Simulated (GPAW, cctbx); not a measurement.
# Structure factors of NaHg₂ by PBE, LDA, revPBE and r²SCAN

NaHg₂ (space group P6/mmm, No. 191), with a = 5.121 Å and c = 3.403 Å. The same cell was run with PBE, LDA, revPBE and r²SCAN in GPAW, and the bars show how far three structure factors of the conventional cell lie from those by PBE. The cell and the atoms were relaxed with PBE first. Core electrons are frozen as in free atoms, for r²SCAN as in those by PBE.

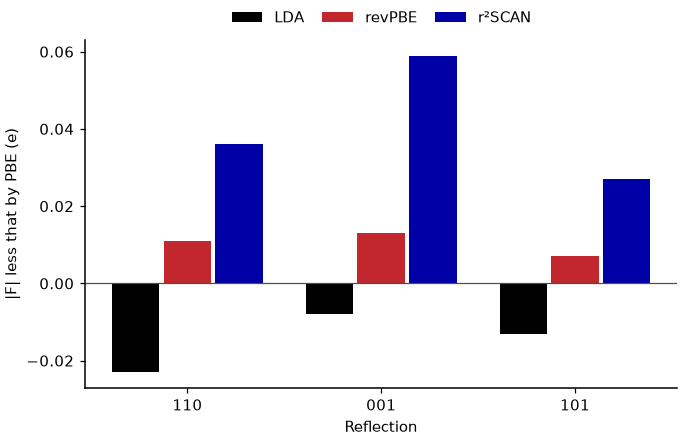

| functional | F(110) (e) | F(001) (e) | F(101) (e) |
| --- | --- | --- | --- |
| PBE | 145.006 | 135.685 | 77.686 |
| LDA | 144.983 | 135.677 | 77.673 |
| revPBE | 145.017 | 135.698 | 77.693 |
| r²SCAN | 145.042 | 135.744 | 77.713 |

The largest difference is 0.059 e, by r²SCAN on 001. For comparison, bonding itself changes |F| of 001 by −0.122 e with PBE, so the functional matters on that scale. The run says nothing on whether this crystal structure is the stable one.

Values given without a source come from calculations.

Wall times of the underlying runs (NaHg2), on shared hosts:

| program | run | level | atoms | k-mesh | cutoff | hardware | runs | wall time |
| --- | --- | --- | --- | --- | --- | --- | --- | --- |
| GPAW | SCF and density | PBE | 3 | 7×5×5 | 450 eV | 4 MPI ranks of Arm Neoverse V2 | 1 | 8 s |
| cctbx | structure factors | – | – | – | – | 1 thread of Arm Neoverse V2 | 3 | 0.22 to 0.24 s each |
| GPAW | SCF and density | LDA | 3 | 7×5×5 | 450 eV | 4 MPI ranks of Arm Neoverse V2 | 1 | 7 s |
| GPAW | SCF and density | revPBE | 3 | 7×5×5 | 450 eV | 4 MPI ranks of Arm Neoverse V2 | 1 | 8 s |
| GPAW | SCF and density | r2SCAN | 3 | 7×5×5 | 450 eV | 4 MPI ranks of Arm Neoverse V2 | 1 | 20 s |

Each time is that of one step. Some steps read the files of earlier runs, which need not all be listed here.
